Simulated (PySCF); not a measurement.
# C₃H₅BF₂S: core binding energies at several levels of theory, part 3 of 4

PySCF 2.14.0. Atoms count from 0. The steps go on from the part before.

### Step 7. Core-electron binding energies: HF, X2C

What the job is given:

```
{"job": {"kind": "xps", "xc": "HF"}, "charge": 0, "multiplicity": 1}
F      1.109288    -1.802999     0.742573
B      1.600143    -0.686862     0.220293
F      2.850712    -0.721892    -0.205917
C      0.730753     0.596158     0.088401
C     -0.672745     0.547703     0.704463
C     -1.340504    -0.211355    -0.448464
S      0.018449     0.240169    -1.609479
H      1.280931     1.545514     0.143861
H     -1.088305     1.562349     0.786299
H     -0.739846     0.062090     1.690659
H     -1.378475    -1.299927    -0.297990
H     -2.327525     0.148312    -0.769636
```

Method: delta-SCF UKS HF, pcX-2 on the ionised atom, pcseg-1 elsewhere, spin-free X2C.

Standard output:

```text
ground state, core basis on atom 0 (F), 158 functions
  cycle   1  E = -738.71292620  |g| = 7.29e-01
  cycle   2  E = -738.81367018  |g| = 4.38e-01
  cycle   3  E = -738.84910549  |g| = 6.29e-02
  cycle   4  E = -738.85068491  |g| = 1.23e-02
  cycle   5  E = -738.85075614  |g| = 3.76e-03
  cycle   6  E = -738.85076475  |g| = 1.47e-03
  cycle   7  E = -738.85076622  |g| = 4.58e-04
  E(ground) = -738.85076622 Eh
hole in F 1s of atom 0
  cycle   1  E = -712.51511627  |g| = 2.56e+00
  cycle   2  E = -713.18553510  |g| = 1.13e+00
  cycle   3  E = -713.39115218  |g| = 8.18e-02
  cycle   4  E = -713.39278047  |g| = 2.20e-02
  cycle   5  E = -713.39299109  |g| = 1.13e-02
  cycle   6  E = -713.39306753  |g| = 2.99e-03
  cycle   7  E = -713.39307477  |g| = 7.57e-04
  cycle   8  E = -713.39307533  |g| = 3.13e-04
  E(ion) = -713.39307533 Eh   <S^2> = 0.7603   hole on atom = 1.000   binding energy = 692.739 eV
ground state, core basis on atom 1 (B), 158 functions
  cycle   1  E = -738.80157417  |g| = 6.38e-02
  cycle   2  E = -738.80201652  |g| = 3.67e-02
  cycle   3  E = -738.80221405  |g| = 3.30e-03
  cycle   4  E = -738.80221716  |g| = 7.09e-04
  cycle   5  E = -738.80221741  |g| = 3.24e-04
  E(ground) = -738.80221741 Eh
hole in B 1s of atom 1
  cycle   1  E = -731.08683064  |g| = 1.15e+00
  cycle   2  E = -731.31807532  |g| = 5.67e-01
  cycle   3  E = -731.44046311  |g| = 1.74e-01
  cycle   4  E = -731.45361187  |g| = 3.18e-02
  cycle   5  E = -731.45444113  |g| = 1.48e-02
  cycle   6  E = -731.45483925  |g| = 8.44e-03
  cycle   7  E = -731.45516375  |g| = 8.59e-03
  cycle   8  E = -731.45519003  |g| = 7.55e-03
  cycle   9  E = -731.45515326  |g| = 4.03e-03
  cycle  10  E = -731.45525207  |g| = 3.71e-03
[... 30 cycles left out ...]
  cycle  41  E = -731.52963183  |g| = 5.63e-01
  cycle  42  E = -731.46607807  |g| = 8.50e-02
  cycle  43  E = -731.47454397  |g| = 1.56e-01
  cycle  44  E = -731.47271574  |g| = 1.39e-01
  cycle  45  E = -731.48040972  |g| = 1.98e-01
  cycle  46  E = -731.45727406  |g| = 1.49e-02
  cycle  47  E = -731.45710645  |g| = 1.28e-02
  cycle  48  E = -731.45676655  |g| = 9.12e-03
  cycle  49  E = -731.45676419  |g| = 7.48e-03
  cycle  50  E = -731.45674854  |g| = 8.25e-03
hole again with damping 0.5
  cycle   1  E = -731.08683064  |g| = 1.15e+00
  cycle   2  E = -731.31807532  |g| = 5.67e-01
  cycle   3  E = -731.45057866  |g| = 7.71e-02
  cycle   4  E = -731.45276456  |g| = 4.39e-02
  cycle   5  E = -731.45363173  |g| = 2.91e-02
  cycle   6  E = -731.45444503  |g| = 1.45e-02
  cycle   7  E = -731.45479660  |g| = 8.42e-03
  cycle   8  E = -731.45499418  |g| = 5.21e-03
  cycle   9  E = -731.45511019  |g| = 4.25e-03
  cycle  10  E = -731.45522530  |g| = 3.83e-03
[... 60 cycles left out ...]
  cycle  71  E = -731.45832977  |g| = 2.46e-02
  cycle  72  E = -731.45814103  |g| = 2.36e-02
  cycle  73  E = -731.48892327  |g| = 2.94e-01
  cycle  74  E = -731.46207229  |g| = 5.43e-02
  cycle  75  E = -731.46195371  |g| = 5.54e-02
  cycle  76  E = -731.46847756  |g| = 1.09e-01
  cycle  77  E = -731.45885824  |g| = 2.82e-02
  cycle  78  E = -731.47628249  |g| = 1.46e-01
  cycle  79  E = -731.54784544  |g| = 6.29e-01
  cycle  80  E = -731.45819056  |g| = 2.24e-02
hole again, all orbitals by overlap
  cycle   1  E = -731.08683064  |g| = 1.15e+00
  cycle   2  E = -731.31807532  |g| = 5.67e-01
  cycle   3  E = -731.45057866  |g| = 7.71e-02
  cycle   4  E = -731.45276456  |g| = 4.39e-02
  cycle   5  E = -731.45363173  |g| = 2.91e-02
  cycle   6  E = -731.45444503  |g| = 1.45e-02
  cycle   7  E = -731.45479660  |g| = 8.42e-03
  cycle   8  E = -731.45499418  |g| = 5.21e-03
  cycle   9  E = -731.45511019  |g| = 4.25e-03
  cycle  10  E = -731.45522530  |g| = 3.83e-03
[... 60 cycles left out ...]
  cycle  71  E = -731.45832977  |g| = 2.46e-02
  cycle  72  E = -731.45814103  |g| = 2.36e-02
  cycle  73  E = -731.48892327  |g| = 2.94e-01
  cycle  74  E = -731.46207229  |g| = 5.43e-02
  cycle  75  E = -731.46195371  |g| = 5.54e-02
  cycle  76  E = -731.46847756  |g| = 1.09e-01
  cycle  77  E = -731.45885824  |g| = 2.82e-02
  cycle  78  E = -731.47628249  |g| = 1.46e-01
  cycle  79  E = -731.54784544  |g| = 6.29e-01
  cycle  80  E = -731.45819056  |g| = 2.24e-02
  E(ion) = -731.45819056 Eh   <S^2> = 1.0071   hole on atom = 0.903   binding energy = 199.841 eV
ground state, core basis on atom 3 (C), 158 functions
  cycle   1  E = -738.80108877  |g| = 3.39e-02
  cycle   2  E = -738.80124543  |g| = 1.09e-02
  cycle   3  E = -738.80126667  |g| = 4.63e-03
  cycle   4  E = -738.80127134  |g| = 5.51e-04
  cycle   5  E = -738.80127153  |g| = 1.73e-04
  E(ground) = -738.80127153 Eh
hole in C 1s of atom 3
  cycle   1  E = -727.52943814  |g| = 1.50e+00
  cycle   2  E = -727.80562295  |g| = 9.21e-01
  cycle   3  E = -728.09553521  |g| = 1.37e-01
  cycle   4  E = -728.10433810  |g| = 3.12e-02
  cycle   5  E = -728.10522619  |g| = 1.90e-02
  cycle   6  E = -728.10583436  |g| = 1.22e-02
  cycle   7  E = -728.10633890  |g| = 6.20e-03
  cycle   8  E = -728.10650252  |g| = 3.33e-03
  cycle   9  E = -728.10655034  |g| = 1.83e-03
  cycle  10  E = -728.10656701  |g| = 8.37e-04
  cycle  11  E = -728.10656999  |g| = 4.54e-04
  E(ion) = -728.10656999 Eh   <S^2> = 0.8190   hole on atom = 1.000   binding energy = 291.018 eV
ground state, core basis on atom 4 (C), 158 functions
  cycle   1  E = -738.79968953  |g| = 2.93e-02
  cycle   2  E = -738.79980465  |g| = 6.09e-03
  cycle   3  E = -738.79981358  |g| = 2.76e-03
  cycle   4  E = -738.79981564  |g| = 4.22e-04
  E(ground) = -738.79981564 Eh
hole in C 1s of atom 4
  cycle   1  E = -727.53598891  |g| = 1.50e+00
  cycle   2  E = -727.87356011  |g| = 8.03e-01
  cycle   3  E = -728.08812988  |g| = 1.13e-01
  cycle   4  E = -728.09372732  |g| = 2.30e-02
  cycle   5  E = -728.09436966  |g| = 1.51e-02
  cycle   6  E = -728.09477027  |g| = 9.20e-03
  cycle   7  E = -728.09498347  |g| = 3.04e-03
  cycle   8  E = -728.09500593  |g| = 1.17e-03
  cycle   9  E = -728.09500825  |g| = 6.36e-04
  cycle  10  E = -728.09500931  |g| = 3.96e-04
  E(ion) = -728.09500931 Eh   <S^2> = 0.7912   hole on atom = 1.000   binding energy = 291.293 eV
ground state, core basis on atom 5 (C), 158 functions
  cycle   1  E = -738.79992554  |g| = 2.83e-02
  cycle   2  E = -738.80002219  |g| = 5.38e-03
  cycle   3  E = -738.80002906  |g| = 2.39e-03
  cycle   4  E = -738.80003058  |g| = 3.39e-04
  E(ground) = -738.80003058 Eh
hole in C 1s of atom 5
  cycle   1  E = -727.51933749  |g| = 1.50e+00
  cycle   2  E = -727.81124363  |g| = 8.95e-01
  cycle   3  E = -728.08400687  |g| = 1.27e-01
  cycle   4  E = -728.09182820  |g| = 2.69e-02
  cycle   5  E = -728.09278535  |g| = 1.70e-02
  cycle   6  E = -728.09346987  |g| = 1.08e-02
  cycle   7  E = -728.09384005  |g| = 5.55e-03
  cycle   8  E = -728.09394996  |g| = 2.76e-03
  cycle   9  E = -728.09397569  |g| = 1.50e-03
  cycle  10  E = -728.09398457  |g| = 7.17e-04
  cycle  11  E = -728.09398643  |g| = 3.63e-04
  E(ion) = -728.09398643 Eh   <S^2> = 0.8175   hole on atom = 1.000   binding energy = 291.326 eV
ground state, core basis on atom 6 (S), 169 functions
  cycle   1  E = -738.93480564  |g| = 1.00e-01
  cycle   2  E = -738.93506310  |g| = 1.16e-02
  cycle   3  E = -738.93508362  |g| = 4.33e-03
  cycle   4  E = -738.93508833  |g| = 1.15e-03
  cycle   5  E = -738.93508902  |g| = 3.85e-04
  E(ground) = -738.93508902 Eh
hole in S 1s of atom 6
  cycle   1  E = -646.68217312  |g| = 5.05e+00
  cycle   2  E = -647.69799994  |g| = 1.18e+00
  cycle   3  E = -647.86135554  |g| = 1.65e-01
  cycle   4  E = -647.87079883  |g| = 4.13e-02
  cycle   5  E = -647.87156977  |g| = 8.27e-03
  cycle   6  E = -647.87163285  |g| = 4.09e-03
  cycle   7  E = -647.87166094  |g| = 2.25e-03
  cycle   8  E = -647.87167638  |g| = 1.36e-03
  cycle   9  E = -647.87168243  |g| = 7.57e-04
  cycle  10  E = -647.87168474  |g| = 2.31e-04
  E(ion) = -647.87168474 Eh   <S^2> = 0.7561   hole on atom = 1.000   binding energy = 2477.961 eV
hole in S 2p of atom 6
  cycle   1  E = -732.29112121  |g| = 1.50e+00
  cycle   2  E = -732.64432672  |g| = 5.89e-01
  cycle   3  E = -732.72097766  |g| = 4.56e-02
  cycle   4  E = -732.72219650  |g| = 2.08e-02
  cycle   5  E = -732.72244678  |g| = 6.22e-03
  cycle   6  E = -732.72249197  |g| = 2.86e-03
  cycle   7  E = -732.72250618  |g| = 1.24e-03
  cycle   8  E = -732.72250983  |g| = 8.08e-04
  cycle   9  E = -732.72251162  |g| = 5.10e-04
  cycle  10  E = -732.72251278  |g| = 1.73e-04
  E(ion) = -732.72251278 Eh   <S^2> = 0.7579   hole on atom = 1.001   binding energy = 169.053 eV
  2p3/2 = 168.678 eV   2p1/2 = 169.863 eV
```

Run time: 1.8 min. Hardware: 1 thread of Arm Neoverse V1, shared host; peak memory 0.57 GiB.

Why it failed: The run did not converge. Numbers from the part that failed are no properties of the molecule.

### Step 8. X-ray photoelectron lines: SCAN, X2C

Settings changed since step 7:

```diff
@@ -1,2 +1,2 @@
-{"job": {"kind": "xps", "xc": "HF"}, "charge": 0, "multiplicity": 1}
+{"job": {"kind": "xps", "basis": "pcX-1"}, "charge": 0, "multiplicity": 1}
 F      1.109288    -1.802999     0.742573
```

Level: delta-SCF UKS SCAN, pcX-1 on the ionised atom, pcseg-1 elsewhere, spin-free X2C.

Standard output:

```text
ground state, core basis on atom 0 (F), 137 functions
  cycle   1  E = -741.09102674  |g| = 6.97e-01
  cycle   2  E = -740.97694690  |g| = 1.13e+00
  cycle   3  E = -741.16949834  |g| = 8.64e-02
  cycle   4  E = -741.17115397  |g| = 3.74e-02
  cycle   5  E = -741.17145621  |g| = 1.03e-02
  cycle   6  E = -741.17147277  |g| = 4.97e-03
  cycle   7  E = -741.17147500  |g| = 1.47e-03
  cycle   8  E = -741.17147562  |g| = 2.40e-04
  E(ground) = -741.18575592 Eh
hole in F 1s of atom 0
  cycle   1  E = -714.80889107  |g| = 2.57e+00
  cycle   2  E = -714.56152775  |g| = 2.14e+00
  cycle   3  E = -715.49490245  |g| = 5.58e-01
  cycle   4  E = -715.46714288  |g| = 5.62e-01
  cycle   5  E = -715.67132241  |g| = 1.07e-01
  cycle   6  E = -715.67536167  |g| = 8.21e-02
  cycle   7  E = -715.67790489  |g| = 1.07e-02
  cycle   8  E = -715.67794730  |g| = 5.21e-03
  cycle   9  E = -715.67796164  |g| = 1.43e-03
  cycle  10  E = -715.67796205  |g| = 3.30e-04
  E(ion) = -715.69893609 Eh   <S^2> = 0.7558   hole on atom = 1.000   binding energy = 693.532 eV
ground state, core basis on atom 1 (B), 137 functions
  cycle   1  E = -741.17308182  |g| = 3.61e-02
  cycle   2  E = -741.17281116  |g| = 5.18e-02
  cycle   3  E = -741.17322217  |g| = 7.28e-03
  cycle   4  E = -741.17322770  |g| = 2.95e-03
  cycle   5  E = -741.17323124  |g| = 4.43e-04
  E(ground) = -741.18729262 Eh
hole in B 1s of atom 1
  cycle   1  E = -733.46737683  |g| = 1.17e+00
  cycle   2  E = -731.89614906  |g| = 1.89e+00
  cycle   3  E = -733.61426028  |g| = 5.75e-01
  cycle   4  E = -733.65433410  |g| = 5.35e-01
  cycle   5  E = -733.84093390  |g| = 1.64e-01
  cycle   6  E = -733.85502015  |g| = 8.14e-02
  cycle   7  E = -733.85724372  |g| = 2.94e-02
  cycle   8  E = -733.85769984  |g| = 1.96e-02
  cycle   9  E = -733.85799346  |g| = 9.54e-03
  cycle  10  E = -733.85809017  |g| = 7.66e-03
  cycle  11  E = -733.85813218  |g| = 3.43e-03
  cycle  12  E = -733.85814117  |g| = 1.18e-03
  cycle  13  E = -733.85814230  |g| = 6.24e-04
  cycle  14  E = -733.85814296  |g| = 3.51e-04
  E(ion) = -733.87497175 Eh   <S^2> = 0.9261   hole on atom = 1.000   binding energy = 198.978 eV
ground state, core basis on atom 3 (C), 137 functions
  cycle   1  E = -741.17375904  |g| = 3.56e-02
  cycle   2  E = -741.17342153  |g| = 4.87e-02
  cycle   3  E = -741.17397222  |g| = 9.40e-03
  cycle   4  E = -741.17399664  |g| = 4.05e-03
  cycle   5  E = -741.17400146  |g| = 1.02e-03
  cycle   6  E = -741.17400052  |g| = 2.06e-04
  E(ground) = -741.18585273 Eh
hole in C 1s of atom 3
  cycle   1  E = -729.89219049  |g| = 1.52e+00
  cycle   2  E = -728.75329196  |g| = 2.08e+00
  cycle   3  E = -730.36068168  |g| = 4.85e-01
  cycle   4  E = -730.44073737  |g| = 2.51e-01
  cycle   5  E = -730.46747629  |g| = 7.78e-02
  cycle   6  E = -730.46957558  |g| = 1.95e-02
  cycle   7  E = -730.46978021  |g| = 6.22e-03
  cycle   8  E = -730.46981107  |g| = 2.83e-03
  cycle   9  E = -730.46982077  |g| = 1.86e-03
  cycle  10  E = -730.46982263  |g| = 1.19e-03
  cycle  11  E = -730.46982408  |g| = 4.15e-04
  E(ion) = -730.48214485 Eh   <S^2> = 0.7793   hole on atom = 1.000   binding energy = 291.263 eV
ground state, core basis on atom 4 (C), 137 functions
  cycle   1  E = -741.17391368  |g| = 4.62e-02
  cycle   2  E = -741.17325923  |g| = 6.64e-02
  cycle   3  E = -741.17436827  |g| = 9.41e-03
  cycle   4  E = -741.17438560  |g| = 5.02e-03
  cycle   5  E = -741.17439322  |g| = 8.65e-04
  cycle   6  E = -741.17439345  |g| = 2.81e-04
  E(ground) = -741.18594665 Eh
hole in C 1s of atom 4
  cycle   1  E = -729.90123517  |g| = 1.51e+00
  cycle   2  E = -729.12161606  |g| = 1.88e+00
  cycle   3  E = -730.40053203  |g| = 3.81e-01
  cycle   4  E = -730.44090372  |g| = 2.14e-01
  cycle   5  E = -730.46240697  |g| = 6.90e-02
  cycle   6  E = -730.46447019  |g| = 1.19e-02
  cycle   7  E = -730.46454054  |g| = 6.20e-03
  cycle   8  E = -730.46456076  |g| = 2.90e-03
  cycle   9  E = -730.46456619  |g| = 1.34e-03
  cycle  10  E = -730.46456914  |g| = 5.97e-04
  cycle  11  E = -730.46456855  |g| = 3.75e-04
  E(ion) = -730.47608623 Eh   <S^2> = 0.7700   hole on atom = 1.000   binding energy = 291.430 eV
ground state, core basis on atom 5 (C), 137 functions
  cycle   1  E = -741.17345297  |g| = 4.60e-02
  cycle   2  E = -741.17297262  |g| = 6.19e-02
  cycle   3  E = -741.17391122  |g| = 6.68e-03
  cycle   4  E = -741.17391788  |g| = 4.74e-03
  cycle   5  E = -741.17392456  |g| = 7.46e-04
  cycle   6  E = -741.17392487  |g| = 2.89e-04
  E(ground) = -741.18547510 Eh
hole in C 1s of atom 5
  cycle   1  E = -729.88458366  |g| = 1.51e+00
  cycle   2  E = -728.89991049  |g| = 1.99e+00
  cycle   3  E = -730.37524353  |g| = 4.21e-01
  cycle   4  E = -730.44331436  |g| = 1.63e-01
  cycle   5  E = -730.45707772  |g| = 6.35e-02
  cycle   6  E = -730.45892549  |g| = 2.18e-02
  cycle   7  E = -730.45913002  |g| = 6.06e-03
  cycle   8  E = -730.45915663  |g| = 3.00e-03
  cycle   9  E = -730.45916500  |g| = 1.84e-03
  cycle  10  E = -730.45916849  |g| = 9.68e-04
  cycle  11  E = -730.45916962  |g| = 2.41e-04
  E(ion) = -730.47154589 Eh   <S^2> = 0.7777   hole on atom = 1.000   binding energy = 291.541 eV
ground state, core basis on atom 6 (S), 149 functions
  cycle   1  E = -741.31908720  |g| = 2.65e-01
  cycle   2  E = -741.31800723  |g| = 7.89e-02
  cycle   3  E = -741.31576594  |g| = 1.20e-01
  cycle   4  E = -741.31979708  |g| = 7.63e-03
  cycle   5  E = -741.31980102  |g| = 5.28e-03
  cycle   6  E = -741.31980650  |g| = 5.57e-04
  cycle   7  E = -741.31980627  |g| = 1.77e-04
  E(ground) = -741.31549375 Eh
hole in S 1s of atom 6
  cycle   1  E = -649.07362059  |g| = 5.08e+00
  cycle   2  E = -649.25129449  |g| = 2.22e+00
  cycle   3  E = -649.43518694  |g| = 1.22e+00
  cycle   4  E = -650.19915118  |g| = 4.09e-01
  cycle   5  E = -650.27609526  |g| = 1.78e-01
  cycle   6  E = -650.29099481  |g| = 5.12e-02
  cycle   7  E = -650.29169586  |g| = 2.77e-02
  cycle   8  E = -650.29194684  |g| = 4.95e-03
  cycle   9  E = -650.29195242  |g| = 2.67e-03
  cycle  10  E = -650.29195554  |g| = 6.99e-04
  cycle  11  E = -650.29195561  |g| = 2.17e-04
  E(ion) = -650.28036302 Eh   <S^2> = 0.7517   hole on atom = 1.000   binding energy = 2477.192 eV
hole in S 2p of atom 6
  cycle   1  E = -734.63363514  |g| = 1.52e+00
  cycle   2  E = -734.44152579  |g| = 1.34e+00
  cycle   3  E = -734.97648377  |g| = 4.11e-01
  cycle   4  E = -735.06349789  |g| = 1.52e-01
  cycle   5  E = -735.07374602  |g| = 6.37e-02
  cycle   6  E = -735.07566411  |g| = 1.87e-02
  cycle   7  E = -735.07574471  |g| = 1.11e-02
  cycle   8  E = -735.07578695  |g| = 1.78e-03
  cycle   9  E = -735.07578975  |g| = 1.62e-03
  cycle  10  E = -735.07579095  |g| = 6.18e-04
  cycle  11  E = -735.07578948  |g| = 2.53e-04
  E(ion) = -735.07993981 Eh   <S^2> = 0.7533   hole on atom = 1.001   binding energy = 169.678 eV
  2p3/2 = 169.511 eV   2p1/2 = 170.769 eV
```

It took 45 s on 1 thread of Arm Neoverse V1, shared host; peak memory 0.57 GiB.

Binding energies by hole, beside the orbital energy of the ground state; the difference holds orbital relaxation and, for a density functional, its self-interaction error:

```
     hole  stands for               environment  ΔSCF (eV; 2p as the shell's mean)  −ε (eV)   ⟨S²⟩
F1s on F0      F0, F2      fluorine bonded to B                             693.53    666.8  0.756
B1s on B1          B1    boron bonded to C, 2 F                  198.98 (doubtful)    182.8  0.926
C1s on C3          C3  sp3 CH bonded to B and S                             291.26    274.6  0.779
C1s on C4          C4         sp3 CH2 in a ring                             291.43    274.4  0.770
C1s on C5          C5       sp3 CH2 bonded to S                             291.54    274.8  0.778
S1s on S6          S6            sulfide sulfur                            2477.19   2415.2  0.752
S2p on S6          S6            sulfide sulfur                             169.93    158.3  0.753
```

Each hole run stands for the others of its class of like atoms.

Doubtful: the ion did not converge, its hole moved, or its ⟨S²⟩ is well above 0.75.

With the spin-orbit splitting: S6 2p3/2 169.51, 2p1/2 170.77 eV. The table gives each 2p level as the mean over the whole 2p shell (two parts 2p3/2, one part 2p1/2), which differs a little from the single hole in the log.

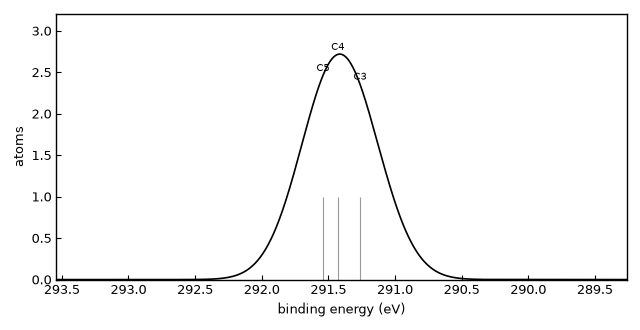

The C1s photoelectron lines, weighted by the number of atoms. Lines are broadened to a width of 0.60 eV (Gaussian).

(Part 3 of 4 ends here.)
